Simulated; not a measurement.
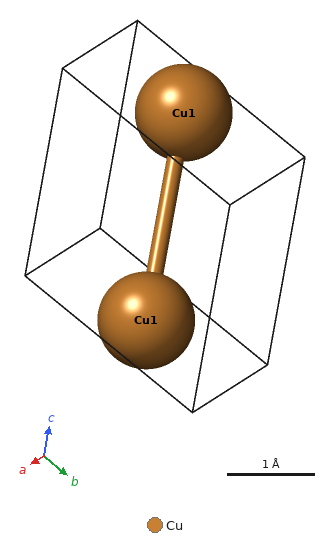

*The input geometry (ball-and-stick view of the cell of the calculation, seen slightly off an axis; atoms are numbered from 1 in the order of the input).*

# Single-point calculation of Cu

Cu (1 atom in the cell), computed with DFT, PBE, plane waves, PAW, no spin polarisation.

The structure was made by a generator, so it may or may not be a known phase. The run did not end well. Figures and captions count atoms from 1; the log counts them from 0 in places.

Output
```
Engine: dft, aarch64-unknown-linux-gnu
Pseudopotentials: kind: paw
Pseudopotential: Cu, paw, valence charge 19, recommended cutoff 420 eV (normal), Cu.paw
Functional definition: PBE
  parameter kappa = 0.804
  parameter beta = 0.06672455060314922
  exchange = pbe_x(kappa = kappa, mu = beta*pi^2/3)
  correlation = pbe_c(beta = beta)
Crystal: 1 atoms, lattice volume = 11.235 Å³
Basis set: ecut = 420 eV, 229 PW (Γ), exchange–correlation on 36×36×36 points (8 copies of the dense FFT grid, shifted against one another)
Bands: 14, of which v1, the nominal top of the filled ones, is band 10 counted from 1 (9 counted from 0)
Symmetry: 16 space group operations
Space group: I4/mmm (ITA 139), of the structure as read, at distance tolerance 2.2e-5 Å
k-points: 1992 of 27000
Non-local potential: Cu, projectors of the file, l = 0: 3, l = 1: 2, l = 2: 3, l = 3: 1
PAW form: soft (Blöchl's): semilocal exchange-correlation on the pseudo side does not see the compensation charge
PAW one-centre angular grid: Cu, 590 points (default); XC on 64 Gauss nodes
Initial density: superposition of atomic densities (neutral atoms: chi_scale 0, normalization atom), corrected by the library's trained network
Initial wavefunctions: pseudopotential atomic-orbital guess
Functional: x = pbe(κ = 0.804, μ = 0.2195149727645171), c = pbe(β = 0.06672455060314922)
SCF iter   1: F=—  HF=-6625.153874 eV  |F-HF|=—  |Δ(HF+E_count)|=         —  Δρ=1.25e-3  dr2=8.89e-5  ethr=1.77e-3  ⟨swp⟩=3.7  Hψ=278251  notcnv=0
preconditioner: auto → none  [metal: Δε(μ)=0.000 eV  Ē_g=17.646 eV  σ=0.100 eV  W_gap=0.00  n_scr=0 (ndim 8)  ℏωp=36.7 eV  f_vac=0.000  D(μ)=0.25/eV (n_scr^D=0)]
Error: did not converge after 1 iterations: dr2 = 8.89e-5 (threshold 1.00e-7), under the density mixer `msr1`, which `scf.mixing.algorithm: auto` chose by the deck's other keys (type `scf.mixing.algorithm: msr1` to keep it); raise `scf.max_iter`, which need not help a stalled SCF, or adjust the mixing (`scf.mixing`) or, under a smearing, its width (`scf.occupations.width`, in either direction: another width is another result); this SCF holds its density and magnetisation to the symmetry operations that it keeps, and cannot end on a state that breaks one of them: if the state sought breaks one, re-run with `crystal.symmetry.detect: false`, without `crystal.symmetry.time_reversal: true`, on a non-collinear deck whose state breaks time reversal, with `crystal.symmetry.time_reversal: false` beside it (there exact exchange or a DFT+U term alone can polarise the run; a magnetic state wants starting moments), where the deck allows it (that run may end on another state, and need not converge either); this run sums exchange and correlation on more points than the dense box has (`basis.xc_grid`), where a deck that converges on the dense box may not converge: try another level (where the key is left out runs that use forces, runs that use the stress, dielectric runs by a finite field, finite-displacement phonons, runs of phonons.displacement_patterns under a GGA or a meta-GGA, phonons by method: dfpt, dielectric runs by the response, runs on support functions, runs on PAW files under a meta-GGA or a hybrid on one, runs at kind: all_electron or under a hybrid on a GGA, runs under a text's formulas of a gradient, and runs on PAW files that evaluate rPW86 or Becke's exchange or LYP's correlation can take a finer level, which can go by the root key accuracy; a number is taken as typed), or, where it is served, `1`, the dense box, on which forces and the stress change with where the atoms sit on the grid; a lower level also moves a field's Born charges, by the response (dielectric, § Limitations, in the input reference) or by a finite field; under a meta-GGA, try another mixer (`scf.mixing.algorithm: anderson` or `broyden`); mind that the stability of the state on which such a run converges can go unchecked at the default of `scf.lower_state_search`; see `basis.xc_grid`, Limitations — the other mixer that `auto` picks from is left to try (`scf.mixing.algorithm: broyden`); it can need more iterations, either can converge an SCF that the other leaves open, and the two can end on different states; the input reference at `scf.mixing.algorithm` says more, and from which start to try it
```

The run was set up as follows.

Input file
```yaml
crystal:
  lattice:
    - [-1.2571965511, 1.2571965511, 1.7770166904]
    - [1.2571965511, -1.2571965511, 1.7770166904]
    - [1.2571965511, 1.2571965511, -1.7770166904]
  atoms:
    - { symbol: Cu, position: [0.5, 0.5, 0.0] }
basis:
  ecutwfc: 420
kpoints:
  mp_grid: { grid: [30, 30, 30] }
hamiltonian:
  xc: pbe
scf:
  occupations: { method: gaussian, width: 0.1 }
  max_iter: 1
output:
  forces: true
  eigenvalues: true
  stress: true
```

Launched with:
```bash
dft run input.yaml --threads 1 --pin off --max-ram 2560MiB --backend cpu --events-out ev --progress --plain --runs-dir out
```

Outcome

| quantity | value |
| --- | --- |
| outcome | not converged |
| space group (tolerance 0.01 Å) | Fm-3m (225) |
| hardware | 1 thread of Arm Neoverse V2, 24 GiB of memory available, shared host |
| wall time | 7.8 s |
| peak memory | 0.52 GiB |

A setting was made wrong on purpose: too few SCF iterations. The cap is below what the field needs. The run did not converge: “did not converge after 1 iterations: dr2 = 8.89e-5 (threshold 1.00e-7), under the density mixer `msr1`, which `scf.mixing.algorithm: auto` chose by the deck's other keys (type `scf.mixing.algorithm: msr1` to keep it) …” Its last values are not results.
